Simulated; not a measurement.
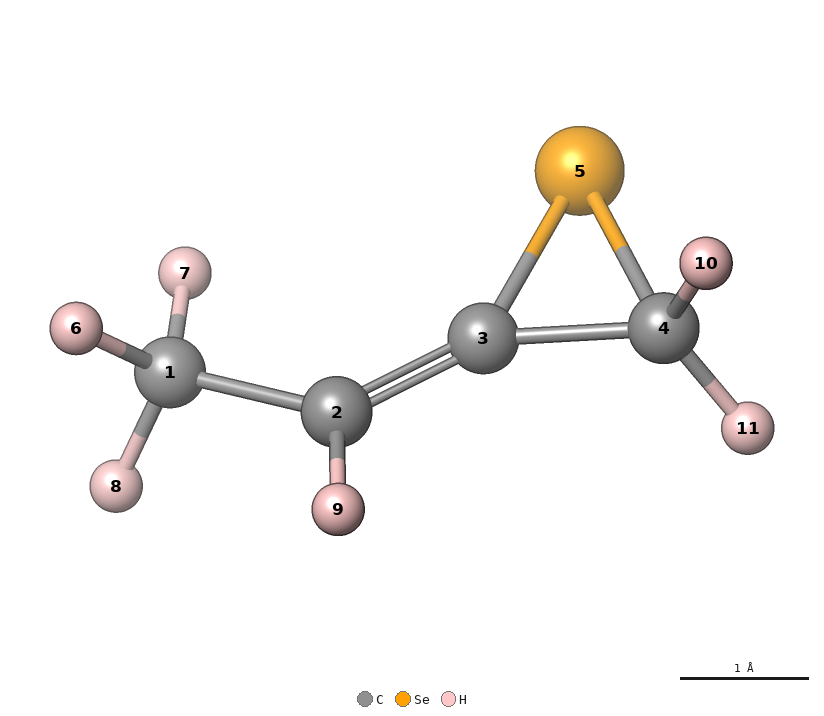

Orthographic view. Distant atoms are faded towards the background colour. Computed geometry: PBE0-D4/def2-TZVP optimisation. No frequency run is at hand to confirm it as a minimum.

Write a Z-matrix (Å, degrees) in the order of the atom numbers, with these reference atoms: 2 to 1; 3 to 2, 1; 4 to 3, 2, 1; 5 to 3, 2, 1; 6 to 1, 2, 3; 7 to 1, 6, 2; 8 to 1, 7, 6; 9 to 2, 3, 4; 10 to 4, 3, 2; 11 to 4, 10, 3.

```
C  
C    1   1.488
C    2   1.317   1   125.2
C    3   1.440   2   146.6   1   180.0
Se   3   1.893   2   141.4   1    -0.1
H    1   1.094   2   111.0   3  -120.6
H    1   1.091   6   108.4   2  -122.1
H    1   1.094   7   108.4   6   115.7
H    2   1.089   3   116.9   4    -0.1
H    4   1.085   3   119.2   2   -75.7
H    4   1.085  10   115.6   3  -152.3
```

Cost: the PBE0-D4/def2-TZVP relaxation behind this (11 atoms in its input) needed 37 s (wall time) on 4 threads of Arm Neoverse V1. The host was shared, so the time is rough. The program was a development build.
